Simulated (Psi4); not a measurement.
**Run report: SiNH3S, geometry relaxation (part 1 of 2)**

SiNH3S, SMILES N[Si]S, computed with PBE0/def2-TZVP, RKS, dispersion D4 (Psi4 1.11).

The geometry comes from this level: own PBE0/def2-TZVP.

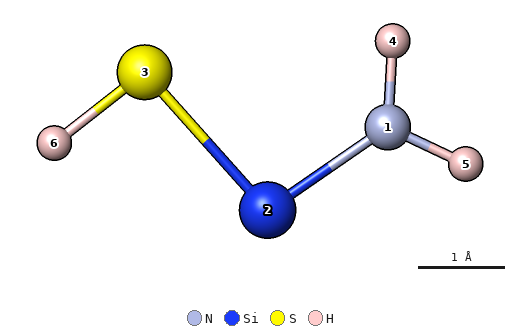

**Figure 1.** The input geometry (ball-and-stick view, seen on its broad side; atoms are numbered from 1 in the order of the input). Bond lengths as drawn: H–N 1.01 Å, H–S 1.34 Å, N–Si 1.71 Å and S–Si 2.16 Å.

Input file (run.py):
```python
import psi4

psi4.set_memory(3300000000)
psi4.set_num_threads(2)
psi4.core.set_output_file('h3nssi.out', False)

mol = psi4.geometry("""
0 1
N     -0.904060     0.198290    -0.755320
Si     0.129880    -1.026380    -0.165230
S      1.270110     0.213240     1.188020
H     -0.915150     1.174490    -0.500440
H     -1.606290    -0.021940    -1.443580
H      2.042400    -0.802000     1.603490
units angstrom
symmetry c1
""")

psi4.set_options({
    'scf_type': 'df',
    'geom_maxiter': 50,
    'max_force_g_convergence': 0.0002,
})

e_tot, wfn = psi4.optimize("pbe0-d4/def2-TZVP", molecule=mol, return_wfn=True)
print(f'pbe0-d4/def2-TZVP energy: {e_tot:.10f} Eh')
print(mol.to_string(dtype='xyz', units='Angstrom'))
for k, v in sorted(psi4.core.scalar_variables().items()):
    print(f'{k:45s} {v:18.10f}')
```

Hardware: 2 threads of Intel Xeon (Granite Rapids), 64 GiB of memory available, shared host.

Launched with:
```bash
python run.py
```

Output:
```
gradient() will perform analytic gradient computation.

   => Loading Basis Set <=

    Name: DEF2-TZVP
    Role: ORBITAL
    Keyword: BASIS

   => PBE0-D4(BJ,EEQ)ATM: Empirical Dispersion <=

        a1 =       0.400856
        a2 =       5.029288
       alp =      16.000000
        s6 =       1.000000
        s8 =       1.200655
        s9 =       1.000000
        ga =       3.000000
        gc =       2.000000
        wf =       6.000000

         ---------------------------------------------------------
                                   SCF
                              RKS Reference
                        2 Threads,   3147 MiB Core
         ---------------------------------------------------------

  ==> Geometry <==

    Molecular point group: c1
    Full point group: C1

    Geometry (in Angstrom), charge = 0, multiplicity = 1:

       Center              X                  Y                   Z               Mass
    ------------   -----------------  -----------------  -----------------  -----------------
         N           -1.308075096203     0.442098216605    -1.046852010359    14.003074004430
         SI          -0.274135096203    -0.782571783395    -0.456762010359    27.976926534650
         S            0.866094903797     0.457048216605     0.896487989641    31.972071174400
         H           -1.319165096203     1.418298216605    -0.791972010359     1.007825032230
         H           -2.010305096203     0.221868216605    -1.735112010359     1.007825032230
         H            1.638384903797    -0.558191783395     1.311957989641     1.007825032230

  Running in c1 symmetry.

  Rotational constants: A =      0.61799  B =      0.14982  C =      0.12059 [cm^-1]
  Rotational constants: A =  18526.77973  B =   4491.50230  C =   3615.08641 [MHz]
  Nuclear repulsion =  134.736500335689101

  Charge       = 0
  Multiplicity = 1
  Electrons    = 40
  Nalpha       = 20
  Nbeta        = 20

  ==> Algorithm <==

  SCF Algorithm Type is DF.
  DIIS enabled.
  MOM disabled.
  Fractional occupation disabled.
  Guess Type is SAD.
  Energy threshold   = 1.00e-08
  Density threshold  = 1.00e-08
  Integral threshold = 1.00e-12

  ==> Primary Basis <==

  Basis Set: DEF2-TZVP
    Blend: DEF2-TZVP
    Number of shells: 49
    Number of basis functions: 123
    Number of Cartesian functions: 138
    Spherical Harmonics?: true
    Max angular momentum: 3

  ==> DFT Potential <==

   => LibXC <=

    Version 7.1.2

   => Composite Functional: PBE0-D4BJEEQATM <=

    PBE0-d4bjeeqatm Hyb-GGA Exchange-Correlation Functional

    Deriv               =              1
    GGA                 =           TRUE
    Meta                =          FALSE

    Exchange Hybrid     =           TRUE
    MP2 Hybrid          =          FALSE

   => Exchange Functionals <=

    0.7500   Perdew, Burke & Ernzerhof

   => Exact (HF) Exchange <=

    0.2500               HF

   => Correlation Functionals <=

    1.0000   Perdew, Burke & Ernzerhof

   => LibXC Density Thresholds  <==

    XC_HYB_GGA_XC_PBEH:  1.00E-15

   => Molecular Quadrature <=

    Radial Scheme          =       TREUTLER
    Pruning Scheme         =           NONE
    Nuclear Scheme         =       TREUTLER

    Blocking Scheme        =         OCTREE
    BS radius alpha        =              1
    Pruning alpha          =              1
    Radial Points          =             75
    Spherical Points       =            302
    Total Points           =         129964
    Total Blocks           =           1031
    Max Points             =            256
    Max Functions          =            120
    Weights Tolerance      =       1.00E-15

   => Loading Basis Set <=

    Name: (DEF2-TZVP AUX)
    Role: JKFIT
    Keyword: DF_BASIS_SCF

  ==> Integral Setup <==

  DFHelper Memory: AOs need 0.047 GiB; user supplied 1.945 GiB.
  SCF_SUBTYPE=INCORE selected. In-core MEM_DF algorithm will be used.
  Using in-core AOs.

  ==> MemDFJK: Density-Fitted J/K Matrices <==

    J tasked:                   Yes
    K tasked:                   Yes
    wK tasked:                   No
    Memory [MiB]:              1991
    Algorithm:                 Core
    Schwarz Cutoff:           1E-12
    Mask sparsity (%):       2.1284
    Fitting Condition:        1E-10

   => Auxiliary Basis Set <=

  Basis Set: (DEF2-TZVP AUX)
    Blend: DEF2-UNIVERSAL-JKFIT
    Number of shells: 119
    Number of basis functions: 387
    Number of Cartesian functions: 463
    Spherical Harmonics?: true
    Max angular momentum: 4

  Cached 100.0% of DFT collocation blocks in 0.360 [GiB].

  Minimum eigenvalue in the overlap matrix is 2.5255378193E-03.
  Reciprocal condition number of the overlap matrix is 4.0688113588E-04.
    Using symmetric orthogonalization.

  ==> Pre-Iterations <==

  SCF Guess: Superposition of Atomic Densities via on-the-fly atomic UHF (no occupation information).

   -------------------------
    Irrep   Nso     Nmo
   -------------------------
     A        123     123
   -------------------------
    Total     123     123
   -------------------------

  ==> Iterations <==

                           Total Energy        Delta E     RMS |[F,P]|

   @DF-RKS iter SAD:  -743.51403466230511   -7.43514e+02   0.00000e+00
   @DF-RKS iter   1:  -743.70148594356783   -1.87451e-01   7.26951e-03 ADIIS/DIIS
   @DF-RKS iter   2:  -743.10270406798543    5.98782e-01   1.04256e-02 ADIIS/DIIS
   @DF-RKS iter   3:  -743.97244459533067   -8.69741e-01   1.92563e-03 ADIIS/DIIS
   @DF-RKS iter   4:  -744.00031157889509   -2.78670e-02   4.31423e-04 ADIIS/DIIS
   @DF-RKS iter   5:  -744.00146376299517   -1.15218e-03   1.51653e-04 ADIIS/DIIS
   @DF-RKS iter   6:  -744.00164654290256   -1.82780e-04   4.39861e-05 DIIS
   @DF-RKS iter   7:  -744.00166321015718   -1.66673e-05   9.86260e-06 DIIS
   @DF-RKS iter   8:  -744.00166405923642   -8.49079e-07   2.18158e-06 DIIS
   @DF-RKS iter   9:  -744.00166410274983   -4.35134e-08   6.73667e-07 DIIS
   @DF-RKS iter  10:  -744.00166410714849   -4.39866e-09   1.54069e-07 DIIS
   @DF-RKS iter  11:  -744.00166410732720   -1.78716e-10   3.04733e-08 DIIS
   @DF-RKS iter  12:  -744.00166410733470   -7.50333e-12   9.92233e-09 DIIS
  Energy and wave function converged.

  ==> Post-Iterations <==

   Electrons on quadrature grid:
      Ntotal   =   40.0000052929 ; deviation = 5.293e-06

    Orbital Energies [Eh]
    ---------------------

    Doubly Occupied:

       1A    -89.012876     2A    -66.262104     3A    -14.385718
       4A     -7.994165     5A     -5.929727     6A     -5.926244
       7A     -5.924193     8A     -5.337555     9A     -3.673321
      10A     -3.670579    11A     -3.667153    12A     -0.891499
      13A     -0.744312    14A     -0.530910    15A     -0.527391
      16A     -0.408060    17A     -0.370274    18A     -0.326387
      19A     -0.273052    20A     -0.244357

    Virtual:

      21A     -0.045727    22A      0.006123    23A      0.028198
      24A      0.050248    25A      0.089481    26A      0.102409
      27A      0.178364    28A      0.184939    29A      0.199261
      30A      0.205916    31A      0.233790    32A      0.237958
      33A      0.261207    34A      0.267605    35A      0.286893
      36A      0.319247    37A      0.326870    38A      0.376911
      39A      0.396106    40A      0.404749    41A      0.444277
      42A      0.471053    43A      0.482916    44A      0.495162
      45A      0.538600    46A      0.544836    47A      0.581093
      48A      0.594284    49A      0.633803    50A      0.708332
      51A      0.855440    52A      0.858892    53A      0.941942
      54A      0.942838    55A      0.971431    56A      1.024636
      57A      1.039896    58A      1.082391    59A      1.092516
      60A      1.131881    61A      1.136731    62A      1.202037
      63A      1.243743    64A      1.274310    65A      1.300671
      66A      1.369611    67A      1.379609    68A      1.386393
      69A      1.453636    70A      1.498184    71A      1.502186
      72A      1.536764    73A      1.537911    74A      1.548563
      75A      1.570084    76A      1.621267    77A      1.664191
      78A      1.686974    79A      1.708370    80A      1.743156
      81A      1.780701    82A      1.829284    83A      1.865501
      84A      1.899617    85A      1.931457    86A      1.963309
      87A      2.044176    88A      2.077429    89A      2.128134
      90A      2.198737    91A      2.240680    92A      2.242420
      93A      2.386597    94A      2.414084    95A      2.505446
      96A      2.541864    97A      2.613681    98A      2.664160
      99A      2.845692   100A      2.933384   101A      3.157320
     102A      3.303106   103A      3.992836   104A      4.186345
     105A      4.262940   106A      4.277282   107A      4.442506
     108A      4.605865   109A      4.769448   110A      4.805382
     111A      5.001225   112A      5.043459   113A      5.294845
     114A      5.691920   115A      6.072620   116A      6.304890
     117A      6.576150   118A      8.896088   119A      9.001626
     120A      9.115198   121A     10.745537   122A     18.730487
     123A     31.748818

    Final Occupation by Irrep:
              A
    DOCC [    20 ]
    NA   [    20 ]
    NB   [    20 ]

  @DF-RKS Final Energy:  -744.00166410733470

   => Energetics <=

    Nuclear Repulsion Energy =            134.7365003356891009
    One-Electron Energy =               -1296.1736695935655916
    Two-Electron Energy =                 458.5046631315562422
    DFT Exchange-Correlation Energy =     -41.0651451789114930
    Empirical Dispersion Energy =          -0.0040128021029766
    VV10 Nonlocal Energy =                  0.0000000000000000
    Total Energy =                       -744.0016641073347046

Computation Completed

Properties will be evaluated at   0.000000,   0.000000,   0.000000 [a0]

Properties computed using the SCF density matrix

 Multipole Moments:

 ------------------------------------------------------------------------------------
     Multipole            Electronic (a.u.)      Nuclear  (a.u.)        Total (a.u.)
 ------------------------------------------------------------------------------------

 L = 1.  Multiply by 2.5417464519 to convert [e a0] to [Debye]
 Dipole X            :          1.1203128           -1.5646627           -0.4443499
 Dipole Y            :         -0.8181818            1.0080341            0.1898523
 Dipole Z            :          0.7768467           -1.1224036           -0.3455569
 Magnitude           :                                                    0.5940541

 ------------------------------------------------------------------------------------

	total time  =          5 seconds =       0.08 minutes

         ------------------------------------------------------------
                                   SCF GRAD
         ------------------------------------------------------------

  ==> Geometry <==
```

Cost: the Psi4 run behind this (6 atoms in its input) needed 8.4 s on 2 threads of Intel Xeon 6975P-C (Granite Rapids). The machine was shared with other jobs.
